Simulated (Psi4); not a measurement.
Coordinates of H₂SO₄, SMILES O=S(=O)(O)O (Å):

```xyz
7

O      0.3772    -1.5808     0.8508
S     -0.0217    -0.4715     0.0928
O     -0.9336    -0.5496    -0.9911
O     -0.5718     0.6019     1.0939
O      1.2798     0.2231    -0.4383
H     -1.2492     1.1359     0.6929
H      1.1327     0.6350    -1.2830
```

Unscaled harmonic wavenumbers and double-harmonic intensities, HF/def2-SVP, Psi4, at a geometry relaxed at this level, isolated molecule. Lorentzian lines of 16 cm⁻¹ full width. Close modes add up in the curve.

Predict the infrared spectrum.

The most intense lines lie at 1009.9 cm⁻¹ (446.9 km/mol), 1580.2 cm⁻¹ (400.5 km/mol) and 1325.0 cm⁻¹ (335.9 km/mol). It has no imaginary mode, so it is a minimum.

| cm⁻¹ | km/mol |
| --- | --- |
| 81.5 | 69.3 |
| 355.3 | 165.2 |
| 404.7 | 4.5 |
| 452.2 | 31.6 |
| 545.6 | 22.2 |
| 605.7 | 87.0 |
| 615.3 | 84.0 |
| 953.2 | 114.5 |
| 1009.9 | 446.9 |
| 1210.0 | 106.4 |
| 1248.1 | 28.3 |
| 1325.0 | 335.9 |
| 1580.2 | 400.5 |
| 4108.1 | 148.4 |
| 4116.6 | 319.3 |

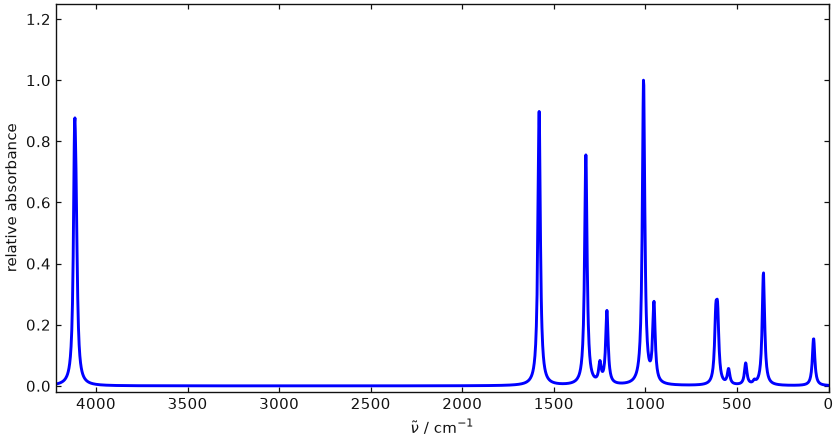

Caveats: double-zeta basis; Hartree-Fock puts harmonic wavenumbers well above measured bands, often by about a tenth and by far more where static correlation matters.

The Psi4 run behind this (7 atoms in its input) needed 43 s on one thread of Intel Xeon 6975P-C (Granite Rapids). Launch command: `psi4 -i job.dat -o job.out -n 1`. The host was shared, so the time is rough.
